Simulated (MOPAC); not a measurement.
**C3H8GeO (SMILES C/C(O)=[CH]/[GeH3]): levels of theory compared**

Aim: a comparison of 5 runs (MNDO, PM3, PM6, PM6-D3H4, PM7) of C3H8GeO. 

The calculation is run with MOPAC 23.2.5.

4 further runs of the same task are left out: 1 that didn't finish, 3 set aside as unsound or not needed.

## (1) The molecule

C3H8GeO: 13 atoms, total charge 0, spin state singlet. SMILES: `C/C(O)=[CH]/[GeH3]`. Geometry: a rough force-field guess. This is one conformer, not always the lowest.

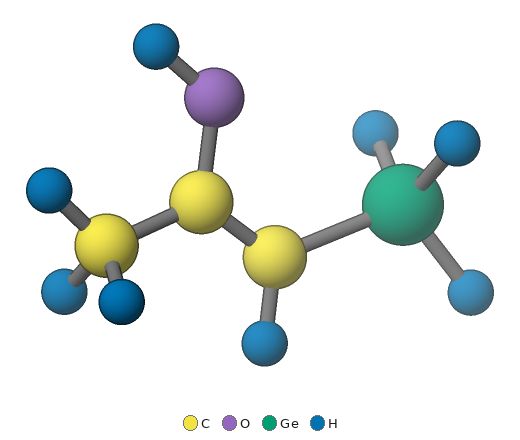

Viewed from a chosen angle; carbon yellow, oxygen purple, germanium teal, hydrogen blue.

## (2) Energy and gradient at MNDO (run 1)

Input file c3h8geo.mop:

```
MNDO 1SCF BONDS DISP GRADIENTS AUX(PRECISION=6) THREADS=1
C3H8GeO

C -0.862400 1 1.356000 1 1.162900 1
C -0.071800 1 0.332900 1 0.513600 1
O 0.989200 1 -0.194700 1 1.189200 1
C -0.290000 1 -0.092000 1 -0.714900 1
Ge 0.679000 1 -1.474300 1 -1.600000 1
H -0.524800 1 1.672500 1 2.158400 1
H -0.870100 1 2.320300 1 0.528900 1
H -1.918600 1 1.060100 1 1.247000 1
H 1.270300 1 0.136200 1 2.176200 1
H -1.208100 1 0.309100 1 -1.225200 1
H 0.072000 1 -1.752700 1 -2.963600 1
H 0.663200 1 -2.753400 1 -0.713400 1
H 2.092600 1 -0.954700 1 -1.744300 1
```

Run with:

```
$ mopac c3h8geo.mop
```

c3h8geo.out:

```text
MOPAC v23.2.5
MNDO CALCULATION RESULTS
[...]
           Empirical Formula: C3 H8 O Ge  =    13 atoms
      MOLECULAR POINT GROUP   :   Cs
[...]
     SCF FIELD WAS ACHIEVED
[...]
                              SUM =        -15.07606 KCAL/MOL = FINAL HEAT OF FORMATION
          TOTAL ENERGY            =       -898.29337 EV
          ELECTRONIC ENERGY       =      -3105.14779 EV
          CORE-CORE REPULSION     =       2206.85442 EV
          COSMO AREA              =        140.35 SQUARE ANGSTROMS
          COSMO VOLUME            =        131.73 CUBIC ANGSTROMS
          GRADIENT NORM           =        227.20663          =       63.01578 PER ATOM
          IONIZATION POTENTIAL    =          9.320210 EV
          HOMO LUMO ENERGIES (EV) =         -9.320  1.059
          NO. OF FILLED LEVELS    =         15
          MOLECULAR WEIGHT        =        132.6856         POINT GROUP:  Cs
[...]
                             CARTESIAN COORDINATES
   1    C       -0.862400000     1.356000000     1.162900000
   2    C       -0.071800000     0.332900000     0.513600000
   3    O        0.989200000    -0.194700000     1.189200000
   4    C       -0.290000000    -0.092000000    -0.714900000
   5   Ge        0.679000000    -1.474300000    -1.600000000
   6    H       -0.524800000     1.672500000     2.158400000
   7    H       -0.870100000     2.320300000     0.528900000
   8    H       -1.918600000     1.060100000     1.247000000
   9    H        1.270300000     0.136200000     2.176200000
  10    H       -1.208100000     0.309100000    -1.225200000
  11    H        0.072000000    -1.752700000    -2.963600000
  12    H        0.663200000    -2.753400000    -0.713400000
  13    H        2.092600000    -0.954700000    -1.744300000
[...]
              NET ATOMIC CHARGES AND DIPOLE CONTRIBUTIONS
  ATOM NO.   TYPE          CHARGE      No. of ELECS.   s-Pop       p-Pop
    1          C           0.032679        3.9673     1.20363     2.76370
    2          C           0.109530        3.8905     1.18294     2.70753
    3          O          -0.317811        6.3178     1.82128     4.49653
    4          C          -0.552672        4.5527     1.29918     3.25349
    5         Ge           1.650446        2.3496     0.84870     1.50086
    6          H          -0.001755        1.0018     1.00175
    7          H           0.006498        0.9935     0.99350
    8          H           0.011384        0.9886     0.98862
    9          H           0.225746        0.7743     0.77425
   10          H           0.049122        0.9509     0.95088
   11          H          -0.409262        1.4093     1.40926
   12          H          -0.396738        1.3967     1.39674
[...]
 DIPOLE           X         Y         Z       TOTAL
 POINT-CHG.    -0.064     0.138     0.585     0.604
 HYBRID        -0.670     1.110     0.950     1.607
 SUM           -0.734     1.248     1.535     2.110
[...]
 * JOB ENDED NORMALLY *
[...]
```

It took 0.04 s on 1 thread of Arm Neoverse N1, shared host.

## (3) Energy and gradient at PM3 (run 2)

Input file job.mop:

```
DISP BONDS GRADIENTS 1SCF PM3 AUX(PRECISION=6) T=10M THREADS=1
C3H8GeO gradient

C     -0.862400 +1     1.356000 +1     1.162900 +1
C     -0.071800 +1     0.332900 +1     0.513600 +1
O      0.989200 +1    -0.194700 +1     1.189200 +1
C     -0.290000 +1    -0.092000 +1    -0.714900 +1
Ge     0.679000 +1    -1.474300 +1    -1.600000 +1
H     -0.524800 +1     1.672500 +1     2.158400 +1
H     -0.870100 +1     2.320300 +1     0.528900 +1
H     -1.918600 +1     1.060100 +1     1.247000 +1
H      1.270300 +1     0.136200 +1     2.176200 +1
H     -1.208100 +1     0.309100 +1    -1.225200 +1
H      0.072000 +1    -1.752700 +1    -2.963600 +1
H      0.663200 +1    -2.753400 +1    -0.713400 +1
H      2.092600 +1    -0.954700 +1    -1.744300 +1
```

Run with:

```
$ mopac job.mop
```

job.out, shortened:

```text
MOPAC v23.2.5
PM3 CALCULATION RESULTS
[...]
           Empirical Formula: C3 H8 O Ge  =    13 atoms
      MOLECULAR POINT GROUP   :   Cs
[...]
     SCF FIELD WAS ACHIEVED
[...]
                              SUM =          6.91664 KCAL/MOL = FINAL HEAT OF FORMATION
          TOTAL ENERGY            =       -858.10433 EV
          ELECTRONIC ENERGY       =      -2997.52688 EV
          CORE-CORE REPULSION     =       2139.42255 EV
          COSMO AREA              =        140.35 SQUARE ANGSTROMS
          COSMO VOLUME            =        131.73 CUBIC ANGSTROMS
          GRADIENT NORM           =        186.47550          =       51.71900 PER ATOM
          IONIZATION POTENTIAL    =          9.119857 EV
          HOMO LUMO ENERGIES (EV) =         -9.120  0.333
          NO. OF FILLED LEVELS    =         15
          MOLECULAR WEIGHT        =        132.6856         POINT GROUP:  Cs
[...]
                             CARTESIAN COORDINATES
   1    C       -0.862400000     1.356000000     1.162900000
   2    C       -0.071800000     0.332900000     0.513600000
[...]
              NET ATOMIC CHARGES AND DIPOLE CONTRIBUTIONS
  ATOM NO.   TYPE          CHARGE      No. of ELECS.   s-Pop       p-Pop
    1          C          -0.112582        4.1126     1.13136     2.98122
    2          C           0.105296        3.8947     1.16223     2.73247
    3          O          -0.268789        6.2688     1.80758     4.46121
    4          C          -0.372148        4.3721     1.22802     3.14413
    5         Ge           0.315376        3.6846     0.67126     3.01336
    6          H           0.047067        0.9529     0.95293
    7          H           0.056375        0.9436     0.94363
    8          H           0.057530        0.9425     0.94247
    9          H           0.206557        0.7934     0.79344
   10          H           0.110240        0.8898     0.88976
   11          H          -0.064082        1.0641     1.06408
   12          H          -0.038179        1.0382     1.03818
[...]
 DIPOLE           X         Y         Z       TOTAL
 POINT-CHG.    -0.136     0.456     0.836     0.962
 HYBRID        -0.383     0.764     0.811     1.178
 SUM           -0.520     1.220     1.647     2.114
[...]
 * JOB ENDED NORMALLY *
[...]
```

It took 0.04 s on 1 thread of Arm Neoverse N1, shared host.

## (4) Energy and forces at PM6 (run 3)

Input file calc.mop:

```
PM6 1SCF BONDS GRADIENTS DISP AUX(PRECISION=6) THREADS=1
C3H8GeO, PM6

C     -0.862400 1     1.356000 1     1.162900 1
C     -0.071800 1     0.332900 1     0.513600 1
O      0.989200 1    -0.194700 1     1.189200 1
C     -0.290000 1    -0.092000 1    -0.714900 1
Ge     0.679000 1    -1.474300 1    -1.600000 1
H     -0.524800 1     1.672500 1     2.158400 1
H     -0.870100 1     2.320300 1     0.528900 1
H     -1.918600 1     1.060100 1     1.247000 1
H      1.270300 1     0.136200 1     2.176200 1
H     -1.208100 1     0.309100 1    -1.225200 1
H      0.072000 1    -1.752700 1    -2.963600 1
H      0.663200 1    -2.753400 1    -0.713400 1
H      2.092600 1    -0.954700 1    -1.744300 1
```

Run with:

```
$ mopac calc.mop
```

calc.out, shortened:

```text
MOPAC v23.2.5
PM6 CALCULATION RESULTS
[...]
           Empirical Formula: C3 H8 O Ge  =    13 atoms
      MOLECULAR POINT GROUP   :   Cs
[...]
     SCF FIELD WAS ACHIEVED
[...]
     *    WARNING - An energy term is incorrect or missing!
     *    FINAL HEAT OF FORMATION     =    -16.25023 KCAL/MOL
     *    SUM OF CONTRIBUTIONS TO HoF =    -16.50094 KCAL/MOL
     *                     DIFFERENCE =      0.25071 KCAL/MOL
          TOTAL ENERGY            =       -846.86591 EV
          ELECTRONIC ENERGY       =      -3045.03553 EV
          CORE-CORE REPULSION     =       2198.16963 EV
          COSMO AREA              =        140.35 SQUARE ANGSTROMS
          COSMO VOLUME            =        131.73 CUBIC ANGSTROMS
          GRADIENT NORM           =        169.83113          =       47.10268 PER ATOM
          IONIZATION POTENTIAL    =          8.975459 EV
          HOMO LUMO ENERGIES (EV) =         -8.975  1.494
          NO. OF FILLED LEVELS    =         15
          MOLECULAR WEIGHT        =        132.6856         POINT GROUP:  Cs
[...]
                             CARTESIAN COORDINATES
[...]
              NET ATOMIC CHARGES AND DIPOLE CONTRIBUTIONS
  ATOM NO.   TYPE          CHARGE      No. of ELECS.   s-Pop       p-Pop
    1          C          -0.588744        4.5887     1.09222     3.49652
    2          C           0.410455        3.5895     1.05909     2.53045
    3          O          -0.532032        6.5320     1.81054     4.72150
    4          C          -0.474129        4.4741     1.11026     3.36387
    5         Ge          -0.206789        4.2068     1.18886     3.01793
    6          H           0.171248        0.8288     0.82875
    7          H           0.195869        0.8041     0.80413
    8          H           0.188493        0.8115     0.81151
    9          H           0.346835        0.6532     0.65317
   10          H           0.183102        0.8169     0.81690
   11          H           0.091382        0.9086     0.90862
   12          H           0.109097        0.8909     0.89090
[...]
 DIPOLE           X         Y         Z       TOTAL
 POINT-CHG.    -0.742     1.316     1.296     1.990
 HYBRID        -0.025     0.380     0.723     0.817
 SUM           -0.766     1.695     2.019     2.746
[...]
 * JOB ENDED NORMALLY *
[...]
```

Run time: 0.04 s. Hardware: 1 thread of Arm Neoverse N1, shared host.

Run 4 isn't shown in full; the table further down has it.

## (5) Energy and gradient at PM7 (run 5)

Input file job.mop:

```
PM7 1SCF DISP GRADIENTS BONDS AUX(PRECISION=9) THREADS=1
C3H8GeO, PM7

C -0.862400 1 1.356000 1 1.162900 1
C -0.071800 1 0.332900 1 0.513600 1
O 0.989200 1 -0.194700 1 1.189200 1
C -0.290000 1 -0.092000 1 -0.714900 1
Ge 0.679000 1 -1.474300 1 -1.600000 1
H -0.524800 1 1.672500 1 2.158400 1
H -0.870100 1 2.320300 1 0.528900 1
H -1.918600 1 1.060100 1 1.247000 1
H 1.270300 1 0.136200 1 2.176200 1
H -1.208100 1 0.309100 1 -1.225200 1
H 0.072000 1 -1.752700 1 -2.963600 1
H 0.663200 1 -2.753400 1 -0.713400 1
H 2.092600 1 -0.954700 1 -1.744300 1
```

Run with:

```
$ mopac job.mop
```

job.out, shortened:

```text
MOPAC v23.2.5
PM7 CALCULATION RESULTS
[...]
           Empirical Formula: C3 H8 O Ge  =    13 atoms
      MOLECULAR POINT GROUP   :   Cs
[...]
     SCF FIELD WAS ACHIEVED
[...]
     *    WARNING - An energy term is incorrect or missing!
     *    FINAL HEAT OF FORMATION     =    -11.70943 KCAL/MOL
     *    SUM OF CONTRIBUTIONS TO HoF =    -11.96013 KCAL/MOL
     *                     DIFFERENCE =      0.25071 KCAL/MOL
          TOTAL ENERGY            =       -858.42246 EV
          ELECTRONIC ENERGY       =      -3023.28348 EV
          CORE-CORE REPULSION     =       2164.86102 EV
          COSMO AREA              =        140.35 SQUARE ANGSTROMS
          COSMO VOLUME            =        131.73 CUBIC ANGSTROMS
          GRADIENT NORM           =        171.33136          =       47.51877 PER ATOM
          IONIZATION POTENTIAL    =          9.171876 EV
          HOMO LUMO ENERGIES (EV) =         -9.172  0.750
          NO. OF FILLED LEVELS    =         15
          MOLECULAR WEIGHT        =        132.6856         POINT GROUP:  Cs
[...]
                             CARTESIAN COORDINATES
[...]
              NET ATOMIC CHARGES AND DIPOLE CONTRIBUTIONS
  ATOM NO.   TYPE          CHARGE      No. of ELECS.   s-Pop       p-Pop
    1          C          -0.518434        4.5184     1.05555     3.46288
    2          C           0.376515        3.6235     1.06727     2.55621
    3          O          -0.528363        6.5284     1.84772     4.68064
    4          C          -0.509635        4.5096     1.07287     3.43676
    5         Ge          -0.191378        4.1914     0.98274     3.20864
    6          H           0.160591        0.8394     0.83941
    7          H           0.185730        0.8143     0.81427
    8          H           0.177240        0.8228     0.82276
    9          H           0.347109        0.6529     0.65289
   10          H           0.185868        0.8141     0.81413
   11          H           0.089383        0.9106     0.91062
   12          H           0.115284        0.8847     0.88472
[...]
 DIPOLE           X         Y         Z       TOTAL
 POINT-CHG.    -0.677     1.284     1.379     2.002
 HYBRID         0.012     0.332     0.720     0.793
 SUM           -0.665     1.615     2.099     2.731
[...]
 * JOB ENDED NORMALLY *
[...]
```

It took 0.04 s on 1 thread of Arm Neoverse N1, shared host.

## (6) The series

```
run     level  heat of formation (kcal/mol)  dipole moment (D)  HOMO energy (eV)  LUMO energy (eV)  wall time
  1      MNDO                        -15.08               2.11             -9.32              1.06     0.04 s
  2       PM3                          6.92               2.11             -9.12              0.33     0.04 s
  3       PM6                        -16.25               2.75             -8.97              1.49     0.04 s
  4  PM6-D3H4                        -11.65               2.75             -8.97              1.49     0.04 s
  5       PM7                        -11.71               2.73             -9.17              0.75     0.04 s
```

## (7) Results

```
                                        quantity           value
                             run 5: total energy    -31.54644 Eh
                            run 5: dipole moment          2.73 D
                              run 5: HOMO energy        -9.17 eV
                              run 5: LUMO energy         0.75 eV
                            run 5: HOMO–LUMO gap         9.92 eV
                        run 5: dispersion energy    -1.94 kJ/mol
run 5: heat of formation at this unrelaxed shape  -11.7 kcal/mol
                 run 5: largest force on an atom      4.337 eV/Å
```

In words: The dipole moment (its size) runs from 2.11 D (MNDO) to 2.75 D (PM6). The HOMO–LUMO gap runs from 9.45 eV (PM3) to 10.47 eV (PM6). Force-field and semi-empirical energies have zeros of their own, so their totals don't compare. All runs together took 0.2 s, the longest 0.04 s.
